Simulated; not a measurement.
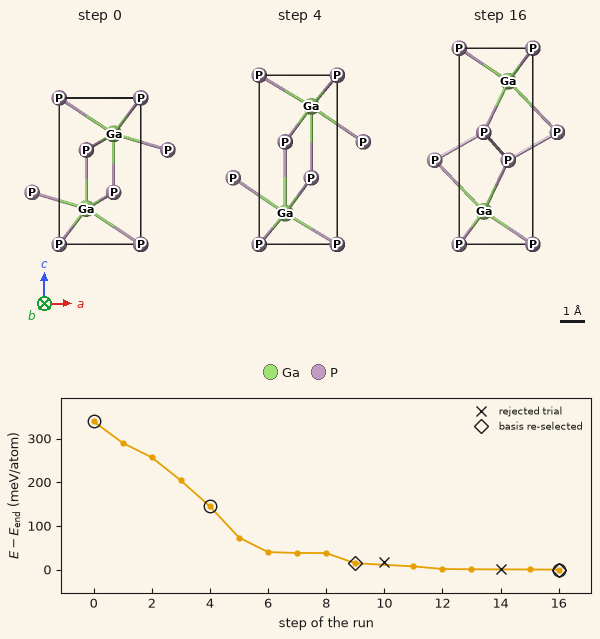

Frames of a relaxation of a crystal of Ga2P3 (built on the A-type sesquioxide_164 type) (coarse preliminary run), marked on the history of the run. A ball-and-stick model of the cell of the calculation, seen along the b axis.

Case: A-type sesquioxide type (P-3m1, No. 164).

Level of theory: DFT PBE, scalar-relativistic, plane waves, PAW. Settings: plane-wave cutoff 420 eV; k-point mesh 6 × 6 × 4; occupations gaussian; smearing width 0.1 eV; no spin polarisation; cell and atoms relaxed; force threshold 0.04 eV/Å; at most 70 steps.

Describe the path.

Answer. After 12 accepted moves (16 points after the start) the energy has fallen by 339 meV per atom. Largest force component: 1.1 eV/Å at the start, 0.0098 eV/Å at the end. Pressure: 8.30 GPa at the start and 0.00 GPa at the end. The line search rejected the trial steps at points 10, 14 of the run, counted from 0. The SCF was repeated twice at an unchanged geometry on a basis and grid sized afresh for the cell, which shifted the energy by 23.3 meV per atom at most. The largest moves relative to the cell, 0.64 Å, are those of Ga atoms. Largest moves by element: Ga 0.64 Å, P 0.62 Å. Cell: a = b 3.980 → 3.595 Å (−9.7 %), c 6.192 → 8.296 Å (+34.0 %). Volume +9.3 %. Among the contacts that change: Ga–P 2.477 → 3.340 Å, Ga–P 2.396 → 2.999 Å, P–P 2.916 → 2.385 Å, Ga–P 2.753 → 2.501 Å. New near contacts form: P–P (2.92 → 2.38 Å). Near contacts open: Ga–P (2.48 → 3.34 Å). The space group stays P-3m1 (No. 164). Energy changes below include the shifts from bases selected anew. From step 0 to 4: Ga atoms move most (0.43 Å), volume +6.0 %, energy −194 meV per atom. From step 4 to 16: P atoms move most (0.29 Å), volume +3.1 %, energy −145 meV per atom.

| step | E − E(0), meV/atom | largest force component, eV/Å | pressure, GPa | volume, Å³/atom | note |
| --- | --- | --- | --- | --- | --- |
| 0 | 0.00 | 1.1452 | 8.30 | 16.983 |  |
| 1 | -49.12 | 0.7382 | 1.57 | 18.132 |  |
| 2 | -82.17 | 0.3173 | -0.45 | 18.271 |  |
| 3 | -134.95 | 0.2123 | -1.47 | 18.191 |  |
| 4 | -194.17 | 0.2667 | -1.80 | 18.009 |  |
| 5 | -265.64 | 0.2747 | -0.35 | 17.568 |  |
| 6 | -298.94 | 0.0522 | 1.28 | 17.269 |  |
| 7 | -300.96 | 0.0361 | 0.33 | 17.431 |  |
| 8 | -301.17 | 0.0382 | 0.21 | 17.504 |  |
| 9 | -324.46 | 0.0395 | 1.77 | 17.504 | same geometry, new basis |
| 10 | -322.23 | 0.7869 | 1.69 | 18.537 | rejected |
| 11 | -331.62 | 0.1667 | 0.46 | 17.933 |  |
| 12 | -337.59 | 0.0664 | 0.21 | 18.312 |  |
| 13 | -338.30 | 0.1359 | 0.11 | 18.620 |  |
| 14 | -338.34 | 0.0843 | 0.21 | 18.476 | rejected |
| 15 | -338.71 | 0.0099 | 0.01 | 18.567 |  |
| 16 | -339.07 | 0.0098 | 0.00 | 18.567 | same geometry, new basis |

The PBE cell relaxation behind this (5 atoms in its input) took 2.3 min (wall time) on one thread of Arm Neoverse N1, with a peak memory of 0.37 GiB. Command: `dft run input.yaml --threads 1 --pin off --max-ram 2560MiB --backend cpu --events-out ev --progress --plain --runs-dir out`. The host was shared, and the program was a development build.
